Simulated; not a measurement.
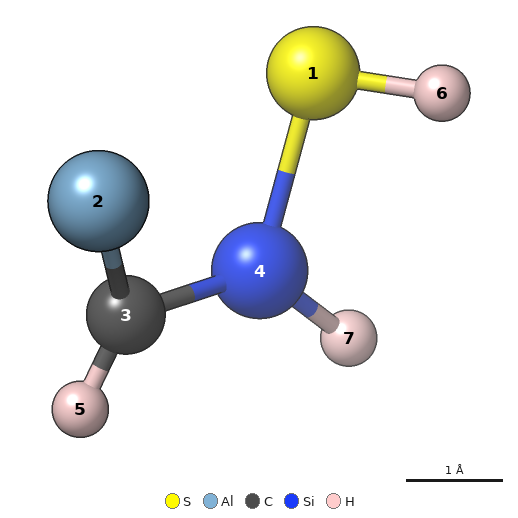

Orthographic view. Depth is shown by fading: the farther an atom, the more it takes the colour of the background. Computed geometry: PBE-D4/def2-SVP optimisation. No frequency run is at hand to confirm it as a minimum.

Give the geometry as a Z-matrix, atoms in numerical order, with these reference atoms: 2 to 1; 3 to 2, 1; 4 to 3, 2, 1; 5 to 3, 4, 1; 6 to 1, 4, 3; 7 to 4, 3, 5.

```
S  
Al   1   3.395
C    2   1.994   1    68.4
Si   3   1.726   2   111.8   1    14.1
H    3   1.108   4   120.1   1   171.3
H    1   1.367   4    97.2   3   135.1
H    4   1.506   3   134.8   5    -9.0
```

Run time: the calculation behind this (7 atoms in its input) took 87 s of wall time on 2 threads of Arm Neoverse V2. The host was shared with other jobs. The program was a development build.
